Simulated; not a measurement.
**Ligand exchange: C2H6O2S + C2H6O2Si → CH4O3S + C3H8OSi**

Species: C2H6O2S `CS(C)(=O)=O`, singlet; C2H6O2Si `C=C[SiH](O)O`, singlet; CH4O3S (methanesulfonic acid) `CS(=O)(=O)O`, singlet; C3H8OSi `C=C[SiH](C)O`, singlet. The partners trade CH3 for OH: S–CH3 and Si–OH bonds give way to S–OH and Si–CH3.

Shapes, held fixed at every level: PBE0-D4/def2-TZVP. Flexible molecules stand in one conformer, not always the lowest. Programs: an electronic-structure code. The zero-point and thermal change to 298 K, harmonic and unscaled (PBE0-D4/def2-TZVP), is -2.2 kJ/mol.

```
               level                    kind  ΔH(298 K) (kJ/mol)  less CCSD(T)/CBS estimate core time (sum over the molecules)
r2SCAN-D4/def2-TZVPP                meta-GGA               +92.3                       -7.8                               79 s
 B3LYP-D4/def2-TZVPP           global hybrid               +97.7                       -2.4                               78 s
 BHLYP-D4/def2-TZVPP           global hybrid              +101.7                       +1.6                               51 s
  wB97X-V/def2-TZVPP  range-separated hybrid               +92.3                       -7.8                            2.2 min
      MP2/def2-TZVPP     perturbation theory               +98.9                       -1.2                                  –
    CCSD(T)/def2-SVP   coupled cluster or CI              +100.6                       +0.5                               91 s
     CCSD/def2-TZVPP   coupled cluster or CI               +98.7                       -1.4                                  –
CCSD(T)/CBS estimate   coupled cluster or CI              +100.1                        0.0                             53 min
```

The highest level, CCSD(T)/CBS estimate, gives ΔH(298 K) = +100.1 kJ/mol; the levels span +92.3 to +101.7. The column of differences is taken from that level and isn't an error. No measured value is set beside it here. The CBS estimate extrapolates MP2 from def2-TZVPP and def2-QZVPP and adds CCSD(T) − MP2 in the triple-zeta set, cores frozen. Core time is wall time times threads, on shared x86 and Arm servers, and rough.

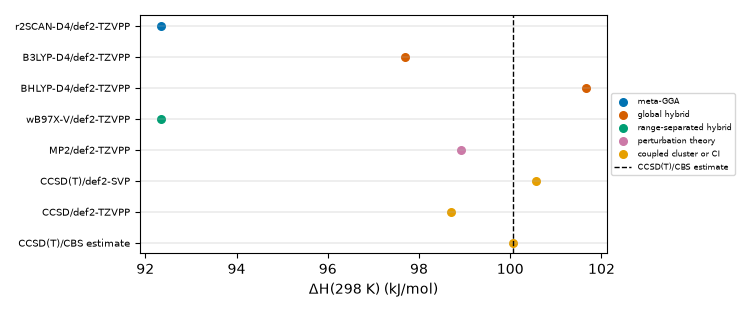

The values of the table, level by level.

Wall time of the runs with 9 to 13 atoms in the input, where recorded: BHLYP-D4/def2-TZVPP single point (4 runs), 1.9 to 5.5 s each; B3LYP-D4/def2-TZVPP single point (4 runs), 2.9 to 8.5 s each; r2SCAN-D4/def2-TZVPP single point (4 runs), 2.7 to 8.5 s each; CCSD(T)/def2-SVP single point (4 runs), 2.5 to 11 s each; wB97X-V/def2-TZVPP single point (4 runs), 4.4 to 14 s each; PBE0-D4/def2-TZVP vibrational analysis (4 runs), 76 s to 5.1 min each; CCSD(T)/def2-TZVPP single point (4 runs), 51 s to 5.8 min each. They ran on 4 threads of Arm Neoverse V1 or Arm Neoverse V2 (where recorded). This isn't a like-for-like benchmark. Some hosts were shared with other jobs. The program was a development build.
